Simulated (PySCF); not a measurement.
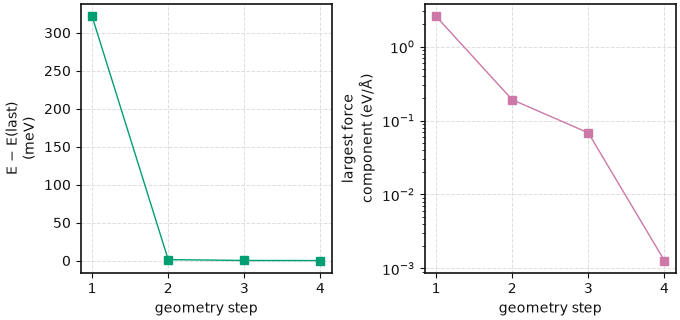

History of a geometry optimisation. The start has point group D∞h, which is kept. A held symmetry can leave a saddle point.

WF2 molecule, multiplicity 5; PySCF, UKS-based PBE0, W def2-TZVP with ECP60, F def2-TZVP; non-relativistic Hamiltonian with scalar-relativistic core potentials; density fitting.

How did the optimisation end?

The optimisation met its thresholds at geometry 4, counting the start as the first. The energy fell by about 320 meV from the first step to the last. The largest force component goes from about 2.6 eV/Å at the start to 1.3 × 10⁻³ eV/Å at the end.

Run time: the PySCF run behind this (3 atoms in its input) took 4.6 s of wall time on 4 threads (processor not recorded).
